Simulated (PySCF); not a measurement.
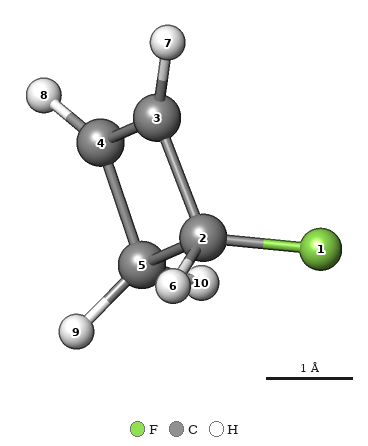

Figure 1. The input geometry (ball-and-stick view, seen at a tilt; atoms are numbered from 1 in the order of the input).

C4H5F: NMR shielding calculation

- system: C4H5F
- method: GIAO PBE0/pcSseg-1 NMR shielding, non-relativistic, gas phase (PySCF 2.14.0)

The geometry comes from this level: GFN2-xTB. Figures and captions count atoms from 1; the log counts them from 0 in places.

## Input file
```
{"job": {"kind": "nmr", "xc": "PBE0", "basis": "pcSseg-1"}, "charge": 0, "multiplicity": 1}
F     -1.771698     0.848162     0.626502
C     -0.805769     0.413909    -0.247581
C      0.572174     0.993545    -0.064389
C      1.124100    -0.190904     0.183554
C     -0.170431    -0.955230     0.106887
H     -1.233979     0.494308    -1.251404
H      0.928964     2.003572    -0.131646
H      2.128538    -0.526499     0.362840
H     -0.240030    -1.722046    -0.663202
H     -0.522986    -1.354163     1.055912
```

The first line tells a small driver script what to run in PySCF; the rest is the geometry in Å.

Machine: 1 CPU thread, shared host.

Launch command:
```bash
OMP_NUM_THREADS=1 python <driver script> task.json out
```

## The program's output
```
coarse grid: 8536 points
cycle   1  E = -254.8177102296  dE =  7.197e-01  |g| = 4.858e-01  |ddm| = 2.795e+00
cycle   2  E = -254.7993481670  dE =  1.836e-02  |g| = 6.271e-01  |ddm| = 7.567e-01
cycle   3  E = -254.8612460764  dE = -6.190e-02  |g| = 5.729e-02  |ddm| = 4.183e-01
cycle   4  E = -254.8617533175  dE = -5.072e-04  |g| = 2.676e-02  |ddm| = 5.667e-02
cycle   5  E = -254.8619097230  dE = -1.564e-04  |g| = 2.930e-03  |ddm| = 2.330e-02
cycle   6  E = -254.8619112899  dE = -1.567e-06  |g| = 9.933e-04  |ddm| = 2.692e-03
final grid: 83296 points
cycle   7  E = -254.8999031205  dE = -2.632e-05  |g| = 6.917e-03  |ddm| = 2.418e-02
cycle   8  E = -254.8998963003  dE =  6.820e-06  |g| = 9.367e-03  |ddm| = 1.217e-02
cycle   9  E = -254.8999143889  dE = -1.809e-05  |g| = 8.950e-04  |ddm| = 6.515e-03
cycle  10  E = -254.8999145199  dE = -1.310e-07  |g| = 1.996e-04  |ddm| = 7.457e-04
cycle  11  E = -254.8999145260  dE = -6.078e-09  |g| = 2.442e-05  |ddm| = 1.226e-04
cycle  12  E = -254.8999145261  dE = -1.004e-10  |g| = 1.110e-05  |ddm| = 2.463e-05
```

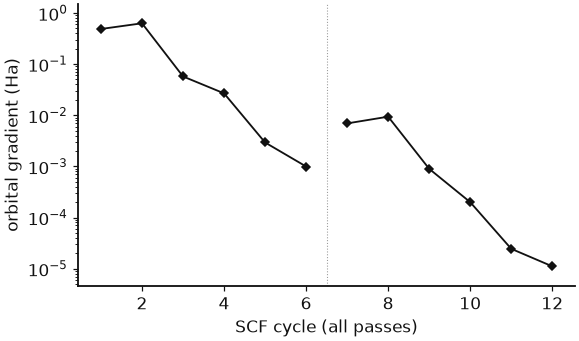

Figure 2. Convergence of the self-consistent field: orbital gradient against the SCF cycle. The dotted line marks the change from a coarse to the final integration grid. The first 6 cycles use a coarse grid, the final grid takes over at cycle 7, and the field converges after 12 cycles in all.

```
converged SCF energy = -254.8999145261

GIAO shielding tensors (ppm)
atom      isotropic    diamagn.    paramagn.     s11        s22        s33       span
  0 F      369.398     471.236    -101.839    350.382    371.782    386.030     35.648
  1 C       96.408     242.290    -145.882     62.892     82.278    144.053     81.161
  2 C       39.551     254.111    -214.560    -65.695     42.232    142.117    207.812
  3 C       37.321     253.786    -216.465    -83.879     36.921    158.923    242.802
  4 C      144.421     249.216    -104.795    133.268    142.487    157.509     24.240
  5 H       26.179      28.663      -2.484     22.708     25.986     29.843      7.135
  6 H       25.290      31.354      -6.064     24.105     25.101     26.665      2.560
  7 H       25.091      31.087      -5.996     23.387     25.160     26.725      3.338
  8 H       28.811      29.147      -0.336     26.128     27.014     33.292      7.164
  9 H       28.891      28.975      -0.084     26.366     27.532     32.775      6.409
```

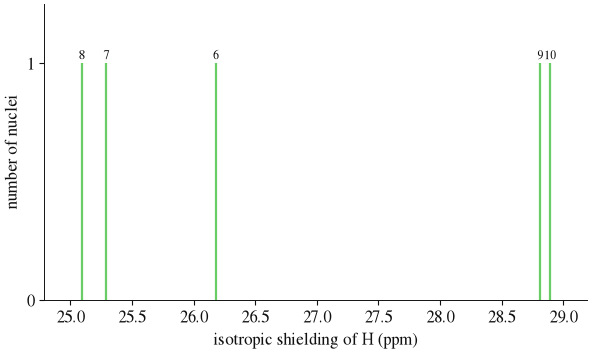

Figure 3. Isotropic shieldings of the hydrogen nuclei in this fixed geometry, labelled by atom number; shielding grows to the right, so chemical shift grows to the left. The least shielded is H8 (25.1 ppm), the most shielded H10 (28.9 ppm).

## Summary

```tsv
quantity	value
outcome	converged
total energy	−254.899915 hartree
HOMO	−7.80 eV
LUMO	−0.10 eV
dipole moment	1.88 D
isotropic shielding, F	369.4 ppm
isotropic shielding, C	37.3 to 144.4 ppm
isotropic shielding, H	25.1 to 28.9 ppm
wall time	6.4 s
peak memory	0.51 GiB
```

Hardware used: one thread of Intel Xeon Platinum 8488C. The machine was shared with other jobs.
